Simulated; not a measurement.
# CASSCF(2,2)/cc-pVDZ-DK (sfX2C) run of C5H10 (3-methyl-1-butene)

What is the vertical ionisation energy of C5H10 (3-methyl-1-butene) at CASSCF(2,2)/cc-pVDZ-DK (sfX2C)? 

Program for the calculation: unnamed code.

## Step 1: The system as given

The species is C5H10 (15 atoms), typed as a singlet with charge 0. SMILES: `C=CC(C)C`. Geometry: relaxed at PBE0-D4/def2-TZVP.

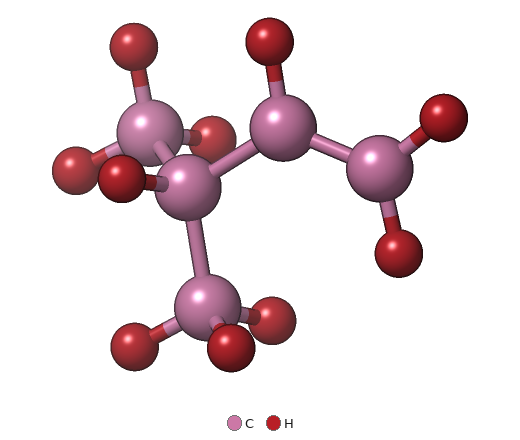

The structure, seen from a chosen angle (carbon pink, hydrogen red).

## Step 2: A single-point energy at CASSCF(2,2)/cc-pVDZ-DK (sfX2C)

The input, job.yaml:

```yaml
crystal:
  periodic: [false, false, false]
  atoms:
    - symbol: C
      position_ang: [-1.650600, 0.611500, 1.131300]
    - symbol: C
      position_ang: [-0.550400, -0.127700, 1.102700]
    - symbol: C
      position_ang: [0.571800, -0.035700, 0.113600]
    - symbol: C
      position_ang: [0.789600, -1.393500, -0.552500]
    - symbol: C
      position_ang: [0.391400, 1.059600, -0.922200]
    - symbol: H
      position_ang: [-2.409300, 0.455700, 1.889300]
    - symbol: H
      position_ang: [-1.838800, 1.396700, 0.407500]
    - symbol: H
      position_ang: [-0.426900, -0.902500, 1.858500]
    - symbol: H
      position_ang: [1.480200, 0.189200, 0.691400]
    - symbol: H
      position_ang: [0.944200, -2.181400, 0.188800]
    - symbol: H
      position_ang: [1.663700, -1.370700, -1.208000]
    - symbol: H
      position_ang: [-0.080500, -1.667700, -1.155400]
    - symbol: H
      position_ang: [0.280400, 2.041400, -0.456600]
    - symbol: H
      position_ang: [-0.494200, 0.875200, -1.537200]
    - symbol: H
      position_ang: [1.255500, 1.099700, -1.589100]
basis:
  gaussian: {orbitals: cc-pVDZ-DK.json}
hamiltonian: {pseudopotentials: {relativity: scalar}}
correlation:
  active_space: {window: {electrons: 2, orbitals: 2}, shells: [{species: C, l: p, shell: 2}]}
  frozen_orbitals: {C: 1, H: 0}
output: {orbitals: {seedname: orbitals}}
```

The basis set cc-pVDZ-DK is read from a file made from the Basis Set Exchange's data (not shown).

Launch:

```console
$ dft run job.yaml --threads 1 --pin off --max-ram 2610MiB --events-out events.jsonl --progress --plain --runs-dir runs
```

Log:

```text
Warning: RAYON_NUM_THREADS=1 ignored (pool sized by the plan → 1); use --threads N
Functional definition: HF
  name "HF"
  exchange = exact_x
  correlation = 0
2352 factors; integrals over basis functions are off by at most 1.9e-7 eV
mean field evaluation 1: about -5308.9851 eV, gradient 3.2e1 eV
mean field evaluation 2: about -5309.2093 eV, gradient 3.2e1 eV
mean field evaluation 4: about -5312.4003 eV, gradient 3.5e0 eV
mean field evaluation 8: about -5312.4408 eV, gradient 1.9e-1 eV
mean field -5312.44089097 eV, -195.2286018415 hartree, gradient 8.1e-7 eV, S^2 0.000000; 0 other end points of the search recorded, 0 dependent functions left out
reference -5312.44089097 eV, -195.2286018415 hartree; 20, 20 occupied and 100, 100 virtual orbitals, 2352 factors
state -5313.16054134 eV, -195.2550485045 hartree
Total energy: -5313.16054134 eV, -195.2550485045 hartree
Relativity: scalar
Checks for a lower state left out: starts, orbital_swaps
```

It took 8.7 s on 1 thread of Arm Neoverse V2, shared host; peak memory 0.46 GiB.

## Step 3: The doublet cation at the same level

job.yaml: that of step 2 with these lines changed.

```diff
@@ -35,5 +35,7 @@
   gaussian: {orbitals: cc-pVDZ-DK.json}
+total_charge: 1
+magnetization: {spin_polarized: false, initial_magnetization: 1}
 hamiltonian: {pseudopotentials: {relativity: scalar}}
 correlation:
-  active_space: {window: {electrons: 2, orbitals: 2}, shells: [{species: C, l: p, shell: 2}]}
+  active_space: {window: {electrons: 1, orbitals: 2}, shells: [{species: C, l: p, shell: 2}]}
   frozen_orbitals: {C: 1, H: 0}
```

The basis set cc-pVDZ-DK is read from a file made from the Basis Set Exchange's data (not shown).

Launch:

```console
$ dft run job.yaml --threads 1 --pin off --max-ram 2610MiB --events-out events.jsonl --progress --plain --runs-dir runs
```

Log:

```text
Warning: RAYON_NUM_THREADS=1 ignored (pool sized by the plan → 1); use --threads N
[... 4 set-up lines as earlier in the session ...]
2350 factors; integrals over basis functions are off by at most 1.9e-7 eV
mean field evaluation 1: about -5299.0649 eV, gradient 4.0e1 eV
mean field evaluation 2: about -5299.2966 eV, gradient 4.0e1 eV
mean field evaluation 4: about -5304.0570 eV, gradient 4.8e0 eV
mean field evaluation 8: about -5304.1560 eV, gradient 4.1e-1 eV
mean field evaluation 16: about -5301.1787 eV, gradient 4.3e0 eV
mean field -5304.15732075 eV, -194.9241862506 hartree, gradient 3.3e-6 eV, S^2 0.750000; 1 other end points of the search recorded, 0 dependent functions left out
reference -5304.15732075 eV, -194.9241862506 hartree; 20, 19 occupied and 100, 101 virtual orbitals, 2350 factors
state -5304.15732075 eV, -194.9241862506 hartree
Total energy: -5304.15732075 eV, -194.9241862506 hartree
Relativity: scalar
Checks for a lower state left out: starts, orbital_swaps
```

It took 9 s on 1 thread of Arm Neoverse V2, shared host; peak memory 0.46 GiB.

## Step 4: Summary of results

Level: CASSCF(2,2)/cc-pVDZ-DK (sfX2C).

| quantity | value |
| --- | --- |
| singlet C5H10: total energy | -195.25505 Eh |
| doublet cation: total energy | -194.92419 Eh |
| vertical ionisation energy (to the doublet cation) | 9.003 eV |

What this shows: The vertical ionisation energy comes to 9.00 eV (208 kcal/mol).
